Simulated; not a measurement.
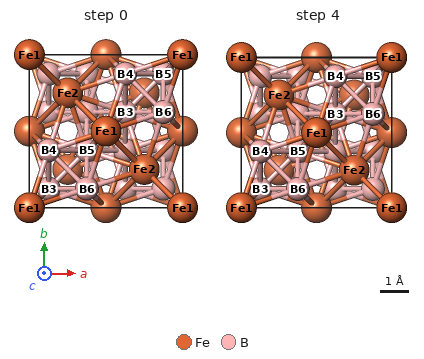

The structure of crystalline FeB2 (built on the cubic Laves (C15)_227 type) (coarse preliminary run) before (left) and after (right) a relaxation, at one scale.

The picture is a ball-and-stick view of the conventional cell (4 times the calculation's cell), seen along the c axis. Lengths and directions refer to the drawn axes.

Case: cubic Laves (C15) type (Fd-3m, No. 227).

Computed with an electronic-structure code, DFT PBE, scalar-relativistic, plane waves, PAW.

Input file:
```yaml
crystal:
  lattice:
    - [0.0, 2.7933969218, 2.7933969218]
    - [2.7933969218, 0.0, 2.7933969218]
    - [2.7933969218, 2.7933969218, 0.0]
  atoms:
    - { symbol: Fe, position: [0.0, 0.0, 0.0], spin: 1.12 }
    - { symbol: Fe, position: [0.25, 0.25, 0.25], spin: 1.12 }
    - { symbol: B, position: [0.625, 0.625, 0.625] }
    - { symbol: B, position: [0.125, 0.625, 0.625] }
    - { symbol: B, position: [0.625, 0.625, 0.125] }
    - { symbol: B, position: [0.625, 0.125, 0.625] }
basis:
  ecutwfc: 420
kpoints:
  mp_grid: { grid: [6, 6, 6] }
hamiltonian:
  xc: pbe
scf:
  occupations: { method: gaussian, width: 0.1 }
  lower_state_search: "off"
output:
  forces: true
  stress: true
  eigenvalues: true
  populations: true
magnetization:
  spin_polarized: true
relax:
  adjacent_minimum: "off"
  f_tol: 0.04
  max_steps: 70
  cell: { stress_tol: 0.4 }
```

Command:
```bash
dft run input.yaml --threads 1 --pin off --max-ram 2560MiB --backend cpu --events-out ev --progress --plain --runs-dir out
```

Q: Describe what moved and what it gained.

A: After 3 accepted moves (4 points after the start) the energy has fallen by 0.126 eV per cell of the calculation. All forces vanish by symmetry, so only the cell relaxes. Pressure: −15.98 GPa at the start and −0.07 GPa at the end. At 1 point the geometry stayed and the basis and grid were re-selected for the new cell (energy shift of 3.1 meV per cell of the calculation at most each time). No atom moves by more than 0.005 Å relative to the cell. The drawn cell changes as follows: a = b = c 5.587 → 5.482 Å (−1.9 %); the volume changes by −5.5 %. Near-neighbour distances that change, for instance: Fe1–Fe2 2.419 → 2.374 Å, Fe1–B3 2.316 → 2.273 Å, B3–B4 1.975 → 1.938 Å. The space group stays Fd-3m (No. 227).

The PBE cell relaxation behind this (6 atoms in its input) took 19 s on one thread of Arm Neoverse V1, with a peak memory of 0.32 GiB. The host was shared with other jobs. The program was a development build.
